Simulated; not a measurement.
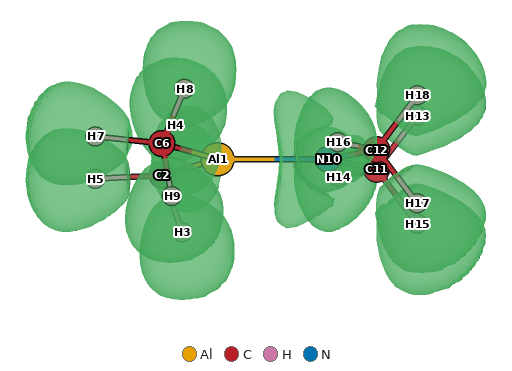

C$_{4}$H$_{12}$AlN (AlMe2(NMe2)). Isosurface of the ELF at 0.85 (green), seen from one side. Core shells and regions of very low density are left out.

Geometry: PBE-D4/def2-SVP.

The calculation used an electronic-structure code, RKS PBE0-D4/def2-TZVP.

Input

```
crystal:
  periodic: [false, false, false]
  atoms:
    - {symbol: Al, position_ang: [0.435304, 0.755126, -0.014674]}
    - {symbol: C, position_ang: [2.343486, 0.694125, -0.507274]}
    - {symbol: H, position_ang: [2.504037, 0.202394, -1.490790]}
    - {symbol: H, position_ang: [2.943497, 0.122188, 0.233294]}
    - {symbol: H, position_ang: [2.784533, 1.710582, -0.570364]}
    - {symbol: C, position_ang: [-0.563544, 2.393255, 0.439287]}
    - {symbol: H, position_ang: [0.106874, 3.274264, 0.517557]}
    - {symbol: H, position_ang: [-1.103824, 2.300805, 1.405752]}
    - {symbol: H, position_ang: [-1.329768, 2.633776, -0.329411]}
    - {symbol: N, position_ang: [-0.468198, -0.811873, 0.019472]}
    - {symbol: C, position_ang: [0.137838, -2.096072, -0.273403]}
    - {symbol: C, position_ang: [-1.877595, -0.921805, 0.341477]}
    - {symbol: H, position_ang: [0.062642, -2.803740, 0.589592]}
    - {symbol: H, position_ang: [1.214151, -1.982201, -0.516412]}
    - {symbol: H, position_ang: [-0.350046, -2.604818, -1.141906]}
    - {symbol: H, position_ang: [-2.314672, 0.073790, 0.561030]}
    - {symbol: H, position_ang: [-2.467539, -1.368373, -0.497409]}
    - {symbol: H, position_ang: [-2.057205, -1.571422, 1.234173]}
basis:
  gaussian: {orbitals: def2-TZVP, initial_orbitals: start.molden}
hamiltonian: {xc: pbe0, dispersion: d4}
scf: {omitted_lower_state_checks: [starts]}
output: {orbitals: {seedname: orbitals}}
```

Run with:

```sh
dft run in.yaml --threads 2 --pin off --events-out ev --progress --plain --max-ram 32768MiB --backend cpu
```

**What do the ELF domains correspond to?**

The surface consists of two regions between bonded Al–C atoms (shared pairs), two regions between bonded C–N atoms (shared pairs), twelve regions around hydrogen nuclei and one lobe of the valence shell of N pointing towards Al.

Values along some short contacts:
C–N (1.45 Å): the ELF peaks at about 0.90 between the atoms: a covalent bond. Al–N (1.81 Å): the ELF peaks at about 0.90 between the atoms: a shared but strongly polarised pair.

The PBE0-D4/def2-TZVP single point behind this (18 atoms in its input) took 6 s (wall time) on 2 threads of AMD EPYC 7R13. The host was shared with other jobs. The program was a development build.
